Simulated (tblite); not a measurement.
# Geometry relaxation, with input and output: C₆H₁₂N₂Si

C₆H₁₂N₂Si, computed with GFN2-xTB geometry optimisation, gas phase (tblite 0.8.0).

It belongs to a series of runs on one base structure; here: H on N replaced by vinyl.

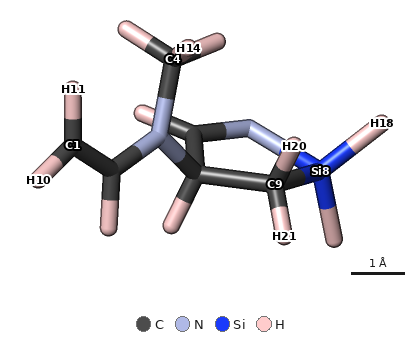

**Figure 1.** The structure as given in the input (stick view, seen at a tilt; atoms are numbered from 1 in the order of the input).

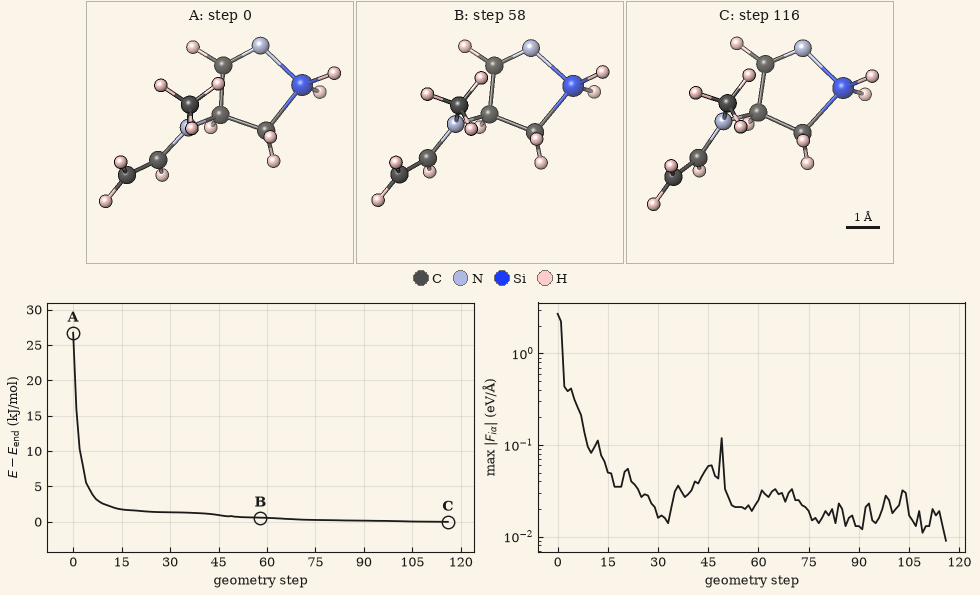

**Figure 2.** Frames of the relaxation (ball-and-stick view, seen at a tilt) above the curves, on which the letters mark them (steps are counted from 0).

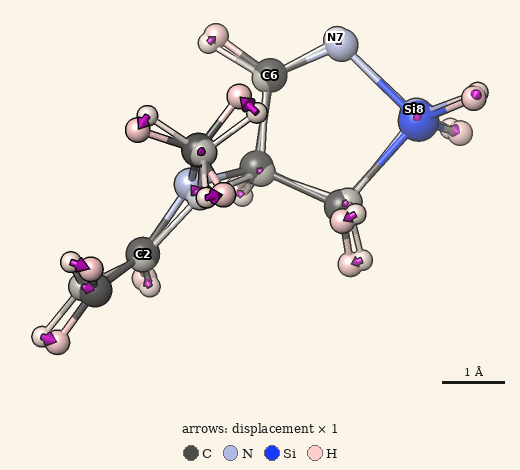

**Figure 3.** Start (faint) and end (solid) with the displacements as pink arrows, at true length (ball-and-stick view, seen at a tilt). The two geometries are laid on each other by the best rigid fit. The atom that moves furthest after the best rigid fit is H15 (0.45 Å). By element the largest moves are H 0.45 Å, N 0.27 Å, C 0.23 Å, Si 0.13 Å. Among the contacts that change: C6–N7 1.306 → 1.257 Å, Si8–C9 1.864 → 1.911 Å, N3–C4 1.484 → 1.444 Å, N3–C5 1.469 → 1.439 Å. Among the angles that change: C6–N7–Si8 108.1° → 111.9°, N3–C5–C9 112.1° → 115.7°, C5–C9–H20 112.4° → 109.2°. Over 116 geometry steps the energy falls by 26.7 kJ/mol. The largest force component goes from 2.7 to 0.009 eV/Å. (Atoms are counted from 1 in the order of the input.)

The input and output of the run follow.

## Input
```
{"job": {"kind": "relax", "xc": "GFN2-xTB", "basis": "xTB"}, "charge": 0, "multiplicity": 1}
C     -3.178300    -0.744600     0.375800
C     -1.874900    -0.958000     0.332900
N     -0.856800    -0.154400    -0.156800
C     -1.149400     1.188700    -0.716900
C      0.544200    -0.595500    -0.133600
C      1.236900    -0.357100    -1.477700
N      2.446000     0.132200    -1.546200
Si     3.013100     0.426000     0.101700
C      1.362000     0.146400     0.919900
H     -3.860500    -1.480400     0.811400
H     -3.635200     0.161100    -0.020400
H     -1.504200    -1.903200     0.759500
H     -1.720400     1.092700    -1.631100
H     -1.727900     1.773000     0.002200
H     -0.241900     1.759000    -0.921000
H      0.594900    -1.677400     0.040600
H      0.711500    -0.650700    -2.391100
H      3.499900     1.804500     0.239000
H      3.986000    -0.624100     0.469000
H      0.912800     1.113100     1.194200
H      1.433400    -0.434500     1.841400
```

The first line tells a small driver script what to run in tblite; the rest is the geometry in Å.

Launch command:
```bash
OMP_NUM_THREADS=1 python <driver script> task.json out
```

## What the program printed
```
step      E/eV     max force
  0    -721.03439    3.001
  1    -721.14629    2.419
  2    -721.20467    0.447
  3    -721.22865    0.396
  4    -721.25407    0.506
  5    -721.26305    0.341
  6    -721.27155    0.267
  7    -721.27781    0.234
  8    -721.28149    0.157
  9    -721.28445    0.099
 10    -721.28623    0.103
 11    -721.28789    0.100
 12    -721.28963    0.120
 13    -721.29127    0.088
 14    -721.29243    0.086
 15    -721.29322    0.064
 16    -721.29381    0.058
 17    -721.29423    0.039
 18    -721.29452    0.042
 19    -721.29480    0.041
 20    -721.29517    0.059
 21    -721.29562    0.062
 22    -721.29604    0.048
 23    -721.29639    0.044
 24    -721.29668    0.045
 25    -721.29694    0.038
 26    -721.29713    0.029
 27    -721.29724    0.028
 28    -721.29732    0.024
 29    -721.29740    0.025
 30    -721.29748    0.020
 31    -721.29756    0.021
 32    -721.29762    0.022
 33    -721.29770    0.021
 34    -721.29781    0.026
 35    -721.29796    0.034
 36    -721.29813    0.038
 37    -721.29833    0.034
 38    -721.29855    0.034
 39    -721.29877    0.037
 40    -721.29902    0.033
 41    -721.29934    0.041
 42    -721.29973    0.049
 43    -721.30022    0.062
 44    -721.30082    0.068
 45    -721.30153    0.064
 46    -721.30228    0.070
 47    -721.30294    0.054
 48    -721.30342    0.043
 49    -721.30301    0.152
 50    -721.30393    0.037
 51    -721.30412    0.030
 52    -721.30459    0.026
 53    -721.30468    0.024
 54    -721.30486    0.022
 55    -721.30496    0.024
 56    -721.30509    0.024
 57    -721.30519    0.023
 58    -721.30531    0.019
 59    -721.30544    0.029
 60    -721.30561    0.028
 61    -721.30581    0.035
 62    -721.30602    0.031
 63    -721.30630    0.030
 64    -721.30653    0.031
 65    -721.30686    0.036
 66    -721.30714    0.043
 67    -721.30736    0.040
 68    -721.30757    0.030
 69    -721.30781    0.032
 70    -721.30806    0.036
 71    -721.30826    0.028
 72    -721.30840    0.027
 73    -721.30851    0.023
 74    -721.30862    0.023
 75    -721.30871    0.021
 76    -721.30879    0.017
 77    -721.30885    0.018
 78    -721.30892    0.018
 79    -721.30898    0.019
 80    -721.30904    0.021
 81    -721.30911    0.019
 82    -721.30920    0.023
 83    -721.30931    0.019
 84    -721.30941    0.024
 85    -721.30947    0.021
 86    -721.30951    0.015
 87    -721.30956    0.017
 88    -721.30962    0.018
 89    -721.30967    0.015
 90    -721.30972    0.016
 91    -721.30977    0.016
 92    -721.30985    0.021
 93    -721.30994    0.023
 94    -721.31000    0.016
 95    -721.31004    0.017
 96    -721.31007    0.018
 97    -721.31013    0.022
 98    -721.31022    0.029
 99    -721.31034    0.025
100    -721.31044    0.020
101    -721.31052    0.021
102    -721.31062    0.024
103    -721.31075    0.032
104    -721.31089    0.031
105    -721.31099    0.021
106    -721.31106    0.017
107    -721.31110    0.015
108    -721.31115    0.020
109    -721.31119    0.012
110    -721.31122    0.013
111    -721.31125    0.017
112    -721.31129    0.023
113    -721.31135    0.018
114    -721.31140    0.020
115    -721.31143    0.014
116    -721.31145    0.010
```

## Trajectory as extended XYZ (Å, eV, eV/Å), 5 of the 117 frames kept, from step=0 to step=116
```
21
Properties=species:S:1:pos:R:3:forces:R:3 step=0 energy=-721.03439
C    -3.1783   -0.7446    0.3758   -0.9130   0.4050  -0.1150
C    -1.8749   -0.9580    0.3329    1.1610  -0.4040   0.1190
N    -0.8568   -0.1544   -0.1568    0.1000   0.2630  -0.3450
C    -1.1494    1.1887   -0.7169    0.2080  -0.8500   0.7430
C     0.5442   -0.5955   -0.1336   -0.7310   0.7780  -0.5540
C     1.2369   -0.3571   -1.4777    2.0220   0.6860  -0.1120
N     2.4460    0.1322   -1.5462   -2.7100  -1.0640   0.7280
Si    3.0131    0.4260    0.1017    1.1210   0.1330  -0.6340
C     1.3620    0.1464    0.9199   -0.2990   0.0520   0.8640
H    -3.8605   -1.4804    0.8114    0.4720   0.4320  -0.2600
H    -3.6352    0.1611   -0.0204    0.1270  -0.3570   0.1680
H    -1.5042   -1.9032    0.7595   -0.0070   0.4600  -0.2580
H    -1.7204    1.0927   -1.6311   -0.1620  -0.0250  -0.2580
H    -1.7279    1.7730    0.0022   -0.1180  -0.1180   0.0430
H    -0.2419    1.7590   -0.9210    0.0810  -0.3890   0.0080
H     0.5949   -1.6774    0.0406   -0.1740   0.0920  -0.0030
H     0.7115   -0.6507   -2.3911    0.1860   0.1860   0.2520
H     3.4999    1.8045    0.2390    0.0060  -0.2140  -0.0580
H     3.9860   -0.6241    0.4690   -0.1360   0.2730  -0.0920
H     0.9128    1.1131    1.1942   -0.0980  -0.4130  -0.1820
H     1.4334   -0.4345    1.8414   -0.1360   0.0730  -0.0550
21
Properties=species:S:1:pos:R:3:forces:R:3 step=29 energy=-721.29740
C    -3.1489   -0.6952    0.3533   -0.0050   0.0010   0.0020
C    -1.8474   -0.9714    0.3233    0.0100   0.0010  -0.0010
N    -0.8567   -0.1855   -0.2028    0.0120  -0.0010  -0.0030
C    -1.1756    1.1299   -0.6976    0.0000  -0.0060   0.0020
C     0.5241   -0.5700   -0.1358    0.0130   0.0070   0.0070
C     1.2365   -0.3379   -1.4528   -0.0090  -0.0090  -0.0060
N     2.4162    0.0952   -1.4934    0.0030  -0.0020  -0.0040
Si    3.0464    0.4265    0.1068   -0.0210   0.0030   0.0140
C     1.3553    0.1425    0.9542    0.0000  -0.0030   0.0030
H    -3.8372   -1.3943    0.7890   -0.0070  -0.0120   0.0000
H    -3.5713    0.2077   -0.0456    0.0040   0.0110   0.0040
H    -1.4865   -1.9063    0.7326    0.0020  -0.0010   0.0020
H    -1.7821    1.0643   -1.6065   -0.0070   0.0070  -0.0060
H    -1.7398    1.6998    0.0471    0.0150   0.0090   0.0100
H    -0.2558    1.6634   -0.9304   -0.0040  -0.0050  -0.0110
H     0.5642   -1.6544    0.0339   -0.0050   0.0080   0.0010
H     0.7034   -0.5680   -2.3703   -0.0010  -0.0060  -0.0060
H     3.5340    1.7989    0.1438    0.0020   0.0030   0.0080
H     4.0457   -0.5714    0.4719    0.0010   0.0070   0.0000
H     0.8791    1.0904    1.2052   -0.0020  -0.0180  -0.0080
H     1.3876   -0.4474    1.8670   -0.0010   0.0050  -0.0090
21
Properties=species:S:1:pos:R:3:forces:R:3 step=58 energy=-721.30531
C    -3.1343   -0.6563    0.3903   -0.0050  -0.0030   0.0060
C    -1.8496   -0.9845    0.2789   -0.0080   0.0030  -0.0030
N    -0.8576   -0.2323   -0.2980    0.0010  -0.0080   0.0010
C    -1.1476    1.1191   -0.7095    0.0060  -0.0100  -0.0010
C     0.5243   -0.6026   -0.1630    0.0040   0.0000   0.0010
C     1.2757   -0.3751   -1.4597   -0.0020   0.0130   0.0000
N     2.4396    0.0996   -1.4711    0.0060  -0.0030  -0.0020
Si    3.0082    0.4785    0.1422    0.0040  -0.0020  -0.0080
C     1.3111    0.1252    0.9488    0.0060   0.0030   0.0070
H    -3.8329   -1.3518    0.8157    0.0020  -0.0070   0.0180
H    -3.5376    0.2827    0.0601    0.0120   0.0070   0.0110
H    -1.5101   -1.9503    0.6320    0.0030   0.0080  -0.0110
H    -1.9685    1.1150   -1.4289   -0.0010  -0.0010  -0.0190
H    -1.4380    1.7543    0.1358   -0.0100   0.0000   0.0100
H    -0.2674    1.5450   -1.1871    0.0140   0.0110  -0.0020
H     0.5637   -1.6846    0.0194   -0.0060  -0.0030  -0.0170
H     0.7807   -0.6439   -2.3884    0.0060  -0.0060  -0.0010
H     3.4329    1.8723    0.1886   -0.0060  -0.0110  -0.0030
H     4.0472   -0.4706    0.5273   -0.0080   0.0110   0.0120
H     0.7996    1.0517    1.2053   -0.0090   0.0060  -0.0070
H     1.3518   -0.4747    1.8542   -0.0080  -0.0090   0.0080
21
Properties=species:S:1:pos:R:3:forces:R:3 step=87 energy=-721.30956
C    -3.1046   -0.6239    0.4599    0.0080  -0.0050  -0.0020
C    -1.8401   -0.9873    0.2628   -0.0160   0.0010   0.0050
N    -0.8603   -0.2554   -0.3635   -0.0100  -0.0030   0.0030
C    -1.1464    1.1087   -0.7374    0.0000  -0.0010  -0.0040
C     0.5228   -0.6162   -0.2016   -0.0040   0.0010   0.0030
C     1.3046   -0.3815   -1.4779    0.0020   0.0040   0.0000
N     2.4679    0.0944   -1.4574   -0.0020   0.0070   0.0020
Si    2.9862    0.4876    0.1691    0.0020   0.0000   0.0000
C     1.2753    0.1111    0.9339    0.0040   0.0010   0.0000
H    -3.7975   -1.3100    0.9104    0.0050   0.0090   0.0070
H    -3.4955    0.3365    0.1787    0.0050  -0.0130  -0.0010
H    -1.5088   -1.9707    0.5728   -0.0060   0.0070  -0.0020
H    -1.9662    1.1230   -1.4587    0.0070   0.0000   0.0000
H    -1.4388    1.7222    0.1240    0.0050  -0.0060  -0.0080
H    -0.2642    1.5466   -1.2012    0.0010  -0.0030  -0.0070
H     0.5638   -1.6998   -0.0272   -0.0020  -0.0010  -0.0030
H     0.8389   -0.6563   -2.4197   -0.0080   0.0040   0.0000
H     3.3803    1.8902    0.2097    0.0060  -0.0030   0.0080
H     4.0283   -0.4388    0.5966    0.0010   0.0070   0.0020
H     0.7469    1.0304    1.1825    0.0030  -0.0010   0.0000
H     1.2986   -0.4939    1.8369   -0.0010  -0.0050  -0.0050
21
Properties=species:S:1:pos:R:3:forces:R:3 step=116 energy=-721.31145
C    -3.0800   -0.5924    0.5158    0.0020  -0.0020  -0.0030
C    -1.8291   -0.9787    0.2817   -0.0090   0.0020   0.0040
N    -0.8630   -0.2774   -0.4012   -0.0040  -0.0020   0.0020
C    -1.1452    1.0825   -0.7947   -0.0030   0.0000   0.0020
C     0.5225   -0.6278   -0.2294   -0.0020  -0.0030  -0.0040
C     1.3144   -0.3467   -1.4891    0.0060  -0.0040   0.0020
N     2.4700    0.1462   -1.4424    0.0010  -0.0030   0.0050
Si    2.9665    0.4956    0.2014   -0.0010   0.0020   0.0030
C     1.2522    0.0767    0.9353   -0.0010  -0.0020  -0.0050
H    -3.7668   -1.2559    1.0076    0.0060   0.0000   0.0060
H    -3.4667    0.3666    0.2253   -0.0020  -0.0020  -0.0050
H    -1.4994   -1.9584    0.6042    0.0000   0.0020  -0.0020
H    -1.9872    1.0906   -1.4891   -0.0040  -0.0010  -0.0010
H    -1.4004    1.7191    0.0612   -0.0030   0.0070   0.0020
H    -0.2730    1.4976   -1.2968   -0.0010   0.0050  -0.0010
H     0.5737   -1.7157   -0.0856   -0.0040  -0.0010   0.0040
H     0.8619   -0.6035   -2.4426    0.0060   0.0040   0.0010
H     3.3454    1.8996    0.2951    0.0050   0.0020  -0.0010
H     4.0149   -0.4312    0.6123    0.0020   0.0010  -0.0010
H     0.7093    0.9826    1.2022    0.0010  -0.0020  -0.0030
H     1.2711   -0.5525    1.8217    0.0030  -0.0040  -0.0060
```

## Key numbers

| quantity | value |
| --- | --- |
| outcome | converged |
| total energy | −721.3114 eV |
| hardware | 1 CPU thread, shared host |
| wall time | 1 s |
| peak memory | 0.18 GiB |

Hardware: one thread of Arm Neoverse V1. The machine was shared with other jobs.
